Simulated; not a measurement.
**I(V) of Tc(0001) + 3 layers Pd(111) / 4.0 Å vacuum / Tc(0001)**

What do a few layers of another metal do to the tunnel current? Case: Tc(0001) + 3 layers Pd(111) / 4.0 Å vacuum / Tc(0001).

Program: an electronic-structure code. Level of theory: plane-wave DFT, PBE, PAW files; density and current solved under bias between two reservoirs (Landauer), atoms on ideal sites; PAW set dft+soft_1. Results are calculated unless marked as measured.

### Step 1. The starting structure

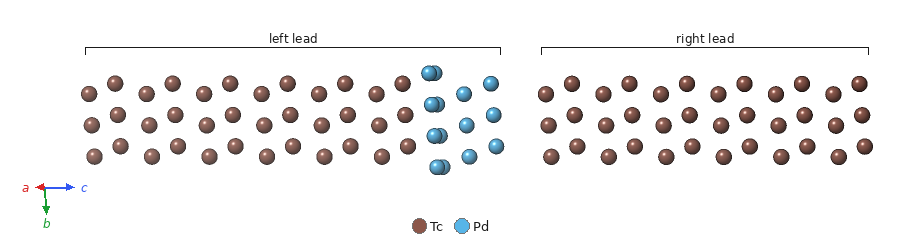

The starting structure, seen from the side, with the c axis across the page (technetium brown, palladium blue). 1×3×1 cells are drawn. Some periodic images of atoms are drawn too.

The cell holds 27 atoms: 24 Tc and 3 Pd. Cell: a = 2.740 Å, b = 2.740 Å, c = 73.135 Å, α = 90.0°, β = 90.0°, γ = 120.0°. It derives from Tc and Pd. Regions: left lead, 15 atoms (12 Tc and 3 Pd); right lead, 12 atoms (12 Tc). Vacuum lies along c.

### Step 2. Current against voltage

The density is solved on a 8×8 mesh with one point along the slab's normal, since vacuum closes the cell; the transmission takes a finer 24×24 mesh, because tunnelling weighs small parts of the zone. The current is taken at 300 K, and the energy step of 0.036 eV resolves that Fermi function; the density is filled with the wider smearing of 0.1 eV, which the coarser mesh needs. The outer part of each lead acts as a reservoir. Both signs of the bias are run because the two electrodes differ.

The input, input.yaml:

```yaml
crystal:
  lattice:
    - [2.74, 0.0, 0.0]
    - [-1.37, 2.3729096064, 0.0]
    - [0.0, 0.0, 73.1350718221]
  atoms:
    - { symbol: Tc, position: [0.3333333333, 0.6666666667, 0.0957133127] }
    - { symbol: Tc, position: [0.6666666667, 0.3333333333, 0.1257809662] }
    - { symbol: Tc, position: [0.3333333333, 0.6666666667, 0.1558486198] }
    - { symbol: Tc, position: [0.6666666667, 0.3333333333, 0.1859162733] }
    - { symbol: Tc, position: [0.3333333333, 0.6666666667, 0.2159839268] }
    - { symbol: Tc, position: [0.6666666667, 0.3333333333, 0.2460515803] }
    - { symbol: Tc, position: [0.3333333333, 0.6666666667, 0.2761192339] }
    - { symbol: Tc, position: [0.6666666667, 0.3333333333, 0.3061868874] }
    - { symbol: Tc, position: [0.3333333333, 0.6666666667, 0.3362545409] }
    - { symbol: Tc, position: [0.6666666667, 0.3333333333, 0.3663221944] }
    - { symbol: Tc, position: [0.3333333333, 0.6666666667, 0.396389848] }
    - { symbol: Tc, position: [0.6666666667, 0.3333333333, 0.4264575015] }
    - { symbol: Pd, position: [0.0, 0.0, 0.456962898] }
    - { symbol: Pd, position: [0.3333333333, 0.6666666667, 0.4879060375] }
    - { symbol: Pd, position: [0.6666666667, 0.3333333333, 0.518849177] }
    - { symbol: Tc, position: [0.3333333333, 0.6666666667, 0.5735424985] }
    - { symbol: Tc, position: [0.6666666667, 0.3333333333, 0.603610152] }
    - { symbol: Tc, position: [0.3333333333, 0.6666666667, 0.6336778056] }
    - { symbol: Tc, position: [0.6666666667, 0.3333333333, 0.6637454591] }
    - { symbol: Tc, position: [0.3333333333, 0.6666666667, 0.6938131126] }
    - { symbol: Tc, position: [0.6666666667, 0.3333333333, 0.7238807661] }
    - { symbol: Tc, position: [0.3333333333, 0.6666666667, 0.7539484197] }
    - { symbol: Tc, position: [0.6666666667, 0.3333333333, 0.7840160732] }
    - { symbol: Tc, position: [0.3333333333, 0.6666666667, 0.8140837267] }
    - { symbol: Tc, position: [0.6666666667, 0.3333333333, 0.8441513802] }
    - { symbol: Tc, position: [0.3333333333, 0.6666666667, 0.8742190338] }
    - { symbol: Tc, position: [0.6666666667, 0.3333333333, 0.9042866873] }
kpoints:
  mp_grid: { grid: [8, 8, 1] }
hamiltonian:
  xc: pbe
  pseudopotentials: { kind: paw, paw: { Pd: "soft_1/Pd.paw" } }
scf:
  occupations: { method: fermi_dirac, width: 0.1 }
  max_iter: 80
output:
  current_voltage:
    leads: [[5, 7], [20, 22]]
    bias: [0.5, -0.5, 1.0, -1.0]
    kmesh: [24, 24]
    de: 0.036
    electrode_ends: [14, 15]
  write_potential: true
  write_density: true
  volumetric_format: npy
  elf: true
```

Launch:

```console
> dft run input.yaml --threads 4 --pin off --max-ram 15360MiB --backend cpu --events-out ev --progress --plain --runs-dir out
```

Numbers of over 12 decimals in the logs are rounded to 6 here.

Log:

```text
Engine: dft, aarch64-unknown-linux-gnu
Pseudopotentials: kind: paw
Pseudopotential: Tc, paw, valence charge 15, recommended cutoff 500 eV (normal), Tc.paw
Pseudopotential: Pd, paw, valence charge 18, recommended cutoff 420 eV (normal), soft_1/Pd.paw
Functional definition: PBE
  parameter kappa = 0.804
  parameter beta = 0.066725
  exchange = pbe_x(kappa = kappa, mu = beta*pi^2/3)
  correlation = pbe_c(beta = beta)
Crystal: 27 atoms, lattice volume = 475.508 Å³
Basis set: ecut = 500 eV, 11727 PW (Γ)
Bands: 249, of which v1, the nominal top of the filled ones, is band 207 counted from 1 (206 counted from 0)
Symmetry: 6 space group operations
Space group: P3m1 (ITA 156), of the structure as read, at distance tolerance 7.8e-5 Å
k-points: 10 of 64 (time reversal used)
Non-local potential: Tc, projectors of the file, l = 0: 3, l = 1: 3, l = 2: 2, l = 3: 2
Non-local potential: Pd, projectors of the file, l = 0: 2, l = 1: 2, l = 2: 2, l = 3: 1
PAW form: soft (Blöchl's): semilocal exchange-correlation on the pseudo side does not see the compensation charge
PAW one-centre angular grid: Tc, 590 points (default); XC on 64 Gauss nodes
PAW one-centre angular grid: Pd, 590 points (default); XC on 64 Gauss nodes
Initial wavefunctions: pseudopotential atomic-orbital guess
Functional: x = pbe(κ = 0.804, μ = 0.219515), c = pbe(β = 0.066725)
SCF iter   1: F=—  HF=-150573.683265 eV  |F-HF|=—  |Δ(HF+E_count)|=         —  Δρ=3.44e-1  dr2=5.57e4  ethr=3.10e-3  ⟨swp⟩=6.9  Hψ=9853  notcnv=0  defer=3
preconditioner: auto → LDOS  [metal: Δε(μ)=0.040 eV  Ē_g=5.233 eV  σ=0.100 eV  W_gap=0.10  n_scr=104 (ndim 8)  ℏωp=24.0 eV  f_vac=0.157  D(μ)=19.05/eV (n_scr^D=128)  β→1.0]
SCF iter   2: F=—  HF=-150674.435612 eV  |F-HF|=—  |Δ(HF+E_count)|=    1.01e2  Δρ=3.26e-1  dr2=4.67e3  ethr=3.10e-3  ⟨swp⟩=14.5  Hψ=20210  notcnv=0  defer=15
SCF iter   3: F=—  HF=-150527.848484 eV  |F-HF|=—  |Δ(HF+E_count)|=    1.47e2  Δρ=1.63e-1  dr2=3.44e3  ethr=3.10e-3  ⟨swp⟩=10.6  Hψ=11996  notcnv=0  defer=41
SCF iter   4: F=—  HF=-150481.927712 eV  |F-HF|=—  |Δ(HF+E_count)|=    4.59e1  Δρ=5.60e-2  dr2=1.56e3  ethr=3.10e-3  ⟨swp⟩=6.9  Hψ=7668  notcnv=0  defer=51
SCF iter   5: F=—  HF=-150477.333322 eV  |F-HF|=—  |Δ(HF+E_count)|=    4.59e0  Δρ=4.96e-2  dr2=9.99e2  ethr=3.10e-3  ⟨swp⟩=5.2  Hψ=6213  notcnv=0  defer=43
SCF iter   6: F=—  HF=-150472.059677 eV  |F-HF|=—  |Δ(HF+E_count)|=    5.27e0  Δρ=3.00e-2  dr2=4.77e2  ethr=3.10e-3  ⟨swp⟩=5.2  Hψ=4463  notcnv=0  defer=44
SCF iter   7: F=—  HF=-150469.540298 eV  |F-HF|=—  |Δ(HF+E_count)|=    2.52e0  Δρ=1.69e-2  dr2=1.55e2  ethr=3.10e-3  ⟨swp⟩=4.9  Hψ=4377  notcnv=0  defer=46
SCF iter   8: F=—  HF=-150469.124295 eV  |F-HF|=—  |Δ(HF+E_count)|=   4.16e-1  Δρ=2.51e-2  dr2=1.44e2  ethr=3.10e-3  ⟨swp⟩=3.8  Hψ=3448  notcnv=0  defer=31
[...]
bias -1 V, iteration  9: dr2 8.17e-7 eV, mean Fermi level 17.2345 eV
bias -1 V, iteration 10: dr2 6.92e-7 eV, mean Fermi level 17.2344 eV
bias -1 V, iteration 11: dr2 1.03e-8 eV, mean Fermi level 17.2344 eV
transmission: 328 of 3172 steps passed
transmission: 640 of 3172 steps passed
[...]
transmission: 3172 of 3172 steps passed
WARN: The output density's exchange-correlation potential varies sharply where the density is thin. Do not read a vacuum level from v_tot or v_xc, or from such a field of the output density. On a cell that repeats whose density bears no net charge and no dipole along the vacuum's axis use v_es (v_loc + v_h of the components); under efield.dipole_correction with no amplitude use v_es + v_field, which holds any externa [...]
SCF converged after 19 iterations
Free energy (F): -150468.886608 eV
Harris-Foulkes:  -150468.886608 eV  (|F-HF|=9.34e-9)
Internal energy: -150467.943111 eV  (E = F + TS)
E sigma→0 (E₀):  -150468.414860 eV
Entropy (-TS):   -0.943497 eV (-34.944 meV/atom)
Fermi energy:    17.178682 eV
--- Per-component energies (eV) ---
  E_band       = -3588.226376
  E_kinetic    = 16312.027582
  E_local      = -766679.980776  (includes V_loc(G=0)·N_el)
  E_nonlocal   = 7977.201731
  E_hartree    = 375285.659252
  E_xc         = -6160.970469
  E_vxc        = -7601.121179  (∫ρ·V_xc dr)
  E_paw        = -90110.918480  (= ΣΔE_a)
  E_vpaw       = -4167.633542  (= ΣTr[D̂ρ^β])
  E_aug_tail   = -0.000228  (compensation charges beyond the density's cutoff)
  E_ewald      = 312909.038277
  E_smearing   = -0.943497  (= −TS)
  E_closure    = 0.000000  (closes the sum)
  Σ components = -150468.886608   (vs F -150468.886608, Δ=0.00e0)
--- Band table (eV; the first three rows and the last of 10) ---
  k-point 0: bands = [... 203 lower, 16.1777, 16.1777, 16.2674, 16.2674, 16.2841, 16.2841, 16.3111, 16.3621, ... 38 higher]
  k-point 1: bands = [... 203 lower, 16.2690, 16.3248, 16.3656, 16.3661, 16.3729, 16.4616, 16.4955, 16.4963, ... 38 higher]
  k-point 2: bands = [... 203 lower, 16.6423, 16.6452, 16.7381, 16.7466, 16.9007, 16.9768, 17.0125, 17.0406, ... 38 higher]
  k-point 9: bands = [... 203 lower, 17.0691, 17.1389, 17.1594, 17.2440, 17.3141, 17.3289, 17.6379, 17.6470, ... 38 higher]
--- Current–voltage curve ---
  leads      : [5, 7] from 7.00 to 31.19 and [20, 22] from 41.95 to 66.14 Å, reservoirs outside 22.39 and 50.74
  electrodes : end at 37.95 and 41.95 Å
  density    : 299 bands, filled at a thermal energy of 1.000e-1 eV; current at 300 K
  bias (V)   current (A)   every other point   every other energy   edges, levels   drop (V)   electrons moved   misfit (meV)   iterations
        +0      0.0000e0            0.0000e0             0.0000e0        0.0000e0     +0.000            0.00e0           45.7   7
      +0.5     5.3998e-6           5.1803e-6            5.4118e-6       3.8930e-8     +0.446           3.74e-3           45.2   11
      -0.5    -3.6606e-6          -4.0319e-6           -3.6378e-6       2.7312e-7     -0.469          -6.49e-3           61.6   8
        +1     1.2242e-5           1.1320e-5            1.2230e-5       1.8235e-7     +0.876           7.07e-3           63.1   12
        -1    -8.3735e-6          -8.2387e-6           -8.3337e-6       1.3144e-7     -0.918          -1.24e-2           81.2   11
  At 0 V the conductance is 1.0534e-5 S, 1.6201e14 S/m².
```

It took 34 min on 4 threads of Arm Neoverse V2, shared host; peak memory 4.6 GiB.

This step gave:

* free energy: -150468.8866 eV
* energy at zero smearing: -150468.4149 eV
* Fermi energy: 17.18 eV
* conductance at 0 V: 1.62e14 S/m²
* conductance at 0 V per cell: 0.1360 G₀
* current at 0.5 V: 5.40e-6 A
* voltage drop at 0.5 V: 0.4459 V
* current at -0.5 V: -3.66e-6 A
* voltage drop at -0.5 V: -0.4691 V
* current at 1 V: 1.22e-5 A
* voltage drop at 1 V: 0.8757 V
* current at -1 V: -8.37e-6 A
* voltage drop at -1 V: -0.9182 V
* cell area: 6.502 Å²
* I/V at the lowest positive bias, per cell: 0.1394 G₀

Cell area 6.502 Å². Table of current through one cell, I by bias:

```
bias (V)  current through one cell, I (μA)
  -1.000                             -8.37
  -0.500                             -3.66
   0.000                                 0
   0.500                              5.40
   1.000                              12.2
```

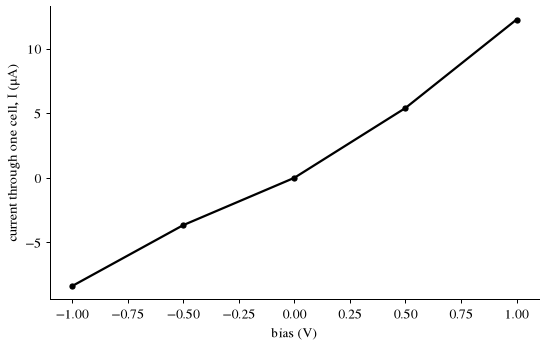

Current through one cell, I, plotted against bias.

Curves for up to five of the biases; the window between the two Fermi levels is ±V/2. Transmission per spin, zone mean against energy, zero at the mean Fermi level; read off at these points:

```csv
energy (eV),0 V,0.5 V,-0.5 V,1 V,-1 V
-0.60,-,-,-,0.104,0.154
-0.40,-,0.144,0.171,0.204,0.0938
-0.36,-,0.173,0.189,0.216,0.0980
-0.32,-,0.188,0.169,0.201,0.117
-0.20,0.128,0.113,0.114,0.178,0.110
-0.11,0.158,0.142,0.0663,0.208,0.121
-0.07,0.158,0.122,0.0654,0.207,0.124
0.00,0.132,0.134,0.0516,0.174,0.103
0.14,0.160,0.163,0.116,0.0997,0.0888
0.20,0.143,0.130,0.131,0.111,0.0976
0.40,-,0.140,0.156,0.103,0.111
0.50,-,0.182,0.181,0.147,0.137
0.60,-,-,-,0.150,0.162
```

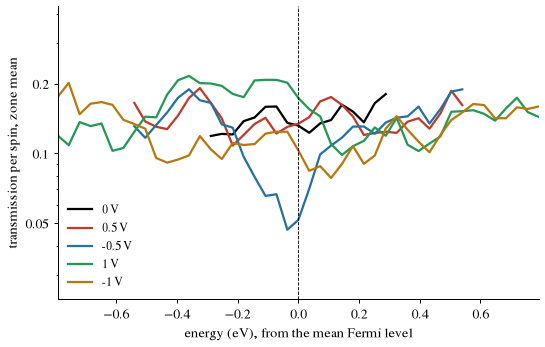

Transmission per spin, zone mean against energy.

Table of open channels of the leads at 0 V, zone mean by energy, zero at the Fermi level:

```csv
energy (eV),channels left,channels right
-0.288,1.53,1.57
-0.252,1.53,1.50
-0.216,1.50,1.50
-0.180,1.53,1.49
-0.144,1.50,1.51
-0.108,1.50,1.52
-0.072,1.46,1.46
-0.036,1.45,1.45
0.000,1.41,1.42
0.036,1.44,1.44
0.072,1.46,1.44
0.108,1.42,1.46
0.144,1.53,1.53
0.180,1.49,1.49
0.216,1.39,1.39
0.252,1.45,1.43
0.288,1.45,1.46
```

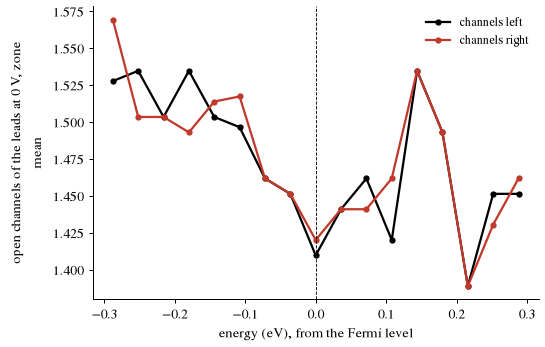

Open channels of the leads at 0 V, zone mean against energy.

The Hartree potential energy less that at 0 V, planar mean (0.5 V) oscillates, so the rows of the table below give means over windows of 10 Å about each position, cut where the curve ends. Its maxima inside the range that stand out by 2 % of the span (Å: eV): 6.1: 0.232, 33.5: 0.186, 35.7: 0.194, 37.9: 0.172, 41.9: -0.182. Its minima: 32.3: 0.160, 34.7: 0.147, 37.0: 0.139, 41.5: -0.194, 67.2: -0.272.

The Hartree potential energy less that at 0 V, planar mean by z; means over each step:

```csv
z (Å),0.5 V (eV),-0.5 V (eV),1 V (eV),-1 V (eV)
0,0.101,-0.0984,0.203,-0.197
10,0.229,-0.225,0.460,-0.448
20,0.214,-0.218,0.425,-0.429
30,0.185,-0.207,0.361,-0.405
40,-0.0187,0.0174,-0.0459,0.0229
50,-0.238,0.252,-0.463,0.497
60,-0.266,0.272,-0.529,0.544
70,-0.193,0.197,-0.386,0.394
```

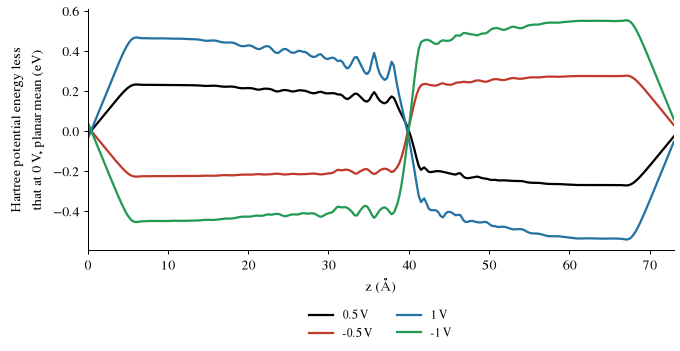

Hartree potential energy less that at 0 V, planar mean, plotted against z.

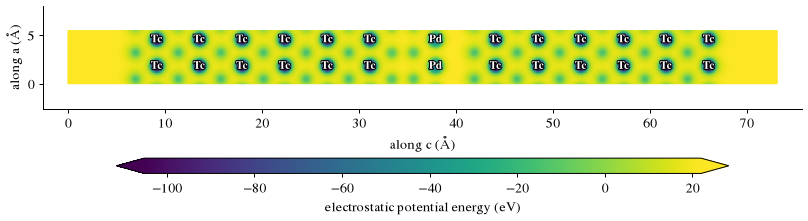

Electrostatic potential energy in the ca plane at fractional y = 0.333, with atoms of Tc and Pd within 0.2 Å of it. With pseudopotentials it is smooth inside the atoms' cores, unlike the true potential.

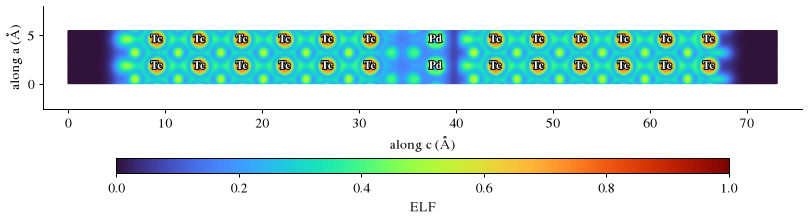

ELF in the ca plane at fractional y = 0.333, with atoms of Tc and Pd within 0.2 Å of it. It is the smooth field of the valence electrons, not physical close to the nuclei.

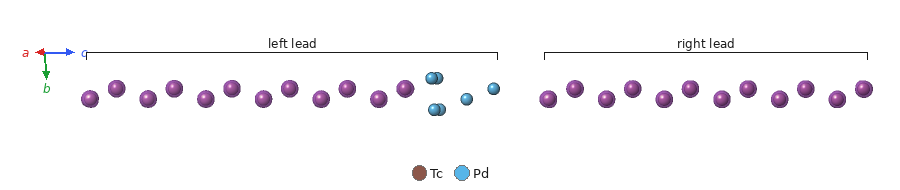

Surface of ELF = 0.69.

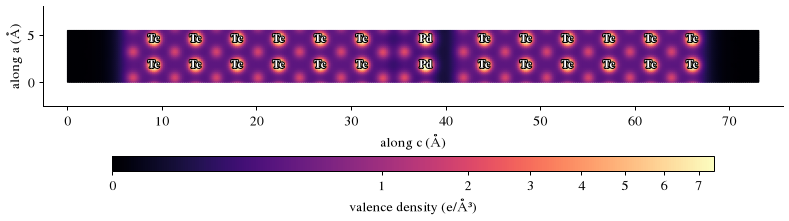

Valence density in the ca plane at fractional y = 0.333, with atoms of Tc and Pd within 0.2 Å of it. It is the smooth field of the valence electrons, not physical close to the nuclei. The colour scale is stretched toward low values.

The biased cycles converged, and the potential of a lead differs from one period to the next by at most 81 meV, more than the few hundredths of an eV wanted.

By hand: at 1 V the transmission averages 0.158 per spin between −V/2 and V/2, so I ≈ G0 T V = 7.748×10⁻⁵ S × 0.158 × 1 V = 1.2e-5 A, against 1.2e-5 A from the program's sum.

### Step 3. Slope of the curve

This step: plane-wave DFT, PBE, PAW files; density and current solved under bias between two reservoirs (Landauer), differences of the sweep; PAW set dft+soft_1.

dI/dV by differences against bias:

| bias (V) | dI/dV by differences (G0 a cell) |
| --- | --- |
| -0.750 | 0.122 |
| -0.250 | 0.0945 |
| 0.250 | 0.139 |
| 0.750 | 0.177 |

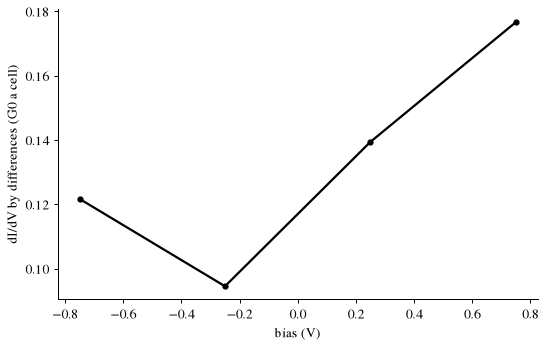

dI/dV by differences against bias.

Rectification, by row:

```csv
|V| (V),I(+V) / |I(-V)|
0.5,1.475
1,1.462
```

### Step 4. What came out

| Property | Result |
| --- | --- |
| conductance at 0 V | 1.6e14 S/m² |
| current density at -1 V | -1.29e14 A/m² |
| current density at -0.5 V | -5.63e13 A/m² |
| current density at 0.5 V | 8.31e13 A/m² |
| current density at 1 V | 1.88e14 A/m² |
| voltage drop at 1 V | 0.876 V |

What this shows: The junction passes 1.9e14 A/m² at 1 V and has a conductance of 1.6e14 S/m² at 0 V. With 0.14 G0 per surface cell the junction lies between tunnelling and contact. 87.6 % of the bias falls between the cuts in the two leads at 1 V, the rest at the reservoirs. From 0.5 to 1 V in size, I/V changes by a factor of 1.1 on the positive branch (near linear) and 1.1 on the negative one (near linear). At ±1 V the current is 1.5 times larger when the lower lead has the higher Fermi level, and the half mesh gives the same sense (1.4). The leads' potential fails to repeat by up to 81 meV, more than the few hundredths of an eV wanted. On every other k-point the current differs by up to 10 % (at -0.5 V), so the mesh isn't converged. Pd(111) is compressed by 0.38 % in plane to fit Tc(0001), at its own atomic volume.

[Logs are printed without paths, hosts, clocks, repeated set-up lines and the standing remarks that a program may print on its own settings, such as how far it seeks lower states.]

[Hosts, paths, dates, database ids (printed as entryN), source tags and the programs' standing remarks are cut or masked in the printed files.]
